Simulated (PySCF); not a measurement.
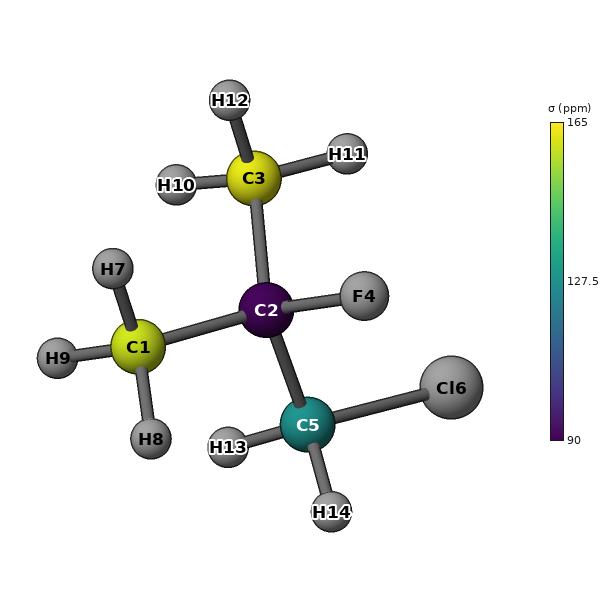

Atoms are coloured by their isotropic NMR shieldings (C only, the others grey). Geometry: an end point of a reaction path computed with GFN2-xTB. Properties computed with GIAO PBE0/pcSseg-1 NMR shielding, non-relativistic, gas phase (PySCF 2.14.0).

Which C atom is the most shielded (lowest chemical shift)?

C3 (161.7 ppm).

Which C atom is the least shielded (highest chemical shift)?

C2 (91.4 ppm).

How wide is the range of C shifts?

70.3 ppm.

Give the isotropic NMR shieldings of the C atoms atom by atom.

| atom | σ (ppm) |
| --- | --- |
| C1 | 159.1 |
| C2 | 91.4 |
| C3 | 161.7 |
| C5 | 127.5 |

Time and hardware: the PBE0/pcSseg-1 NMR shielding run behind this (14 atoms in its input) took 10 s of wall time on one thread (processor not recorded).
